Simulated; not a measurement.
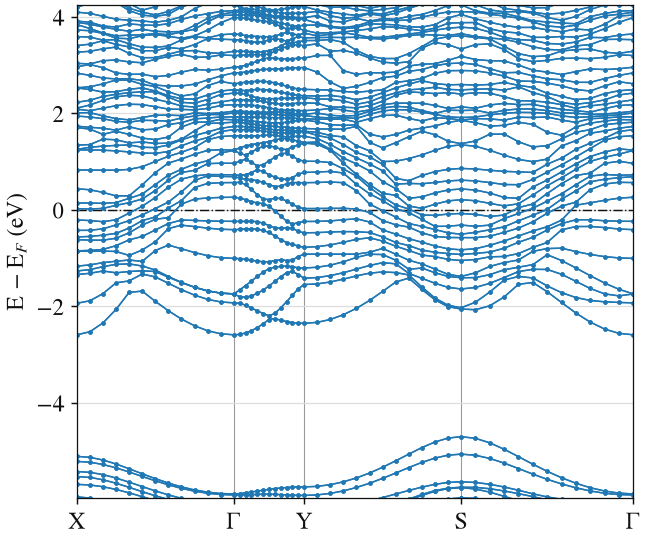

Band structure of a (210) slab cut from SrTl (Pm-3m), of composition Sr6Tl7 (not the bulk's), ended by Tl planes, 13 atoms in the cell. Computed with an electronic-structure code: DFT PBE, spin-orbit coupling, plane waves, PAW, 9×4×1 k mesh. Energies are counted from the Fermi level.

A metal: bands cross the Fermi level along this path. Bands cross the Fermi level on every line of the path. At Γ the nearest levels lie 0.24 eV below and 0.26 eV above the Fermi level.

Timing: the PBE single point with spin-orbit coupling behind this (13 atoms in its input) took 33 min of wall time on 4 threads of Intel Xeon at 2.7 GHz, with a peak memory of 10 GiB. The host was shared, and the program was a development build.
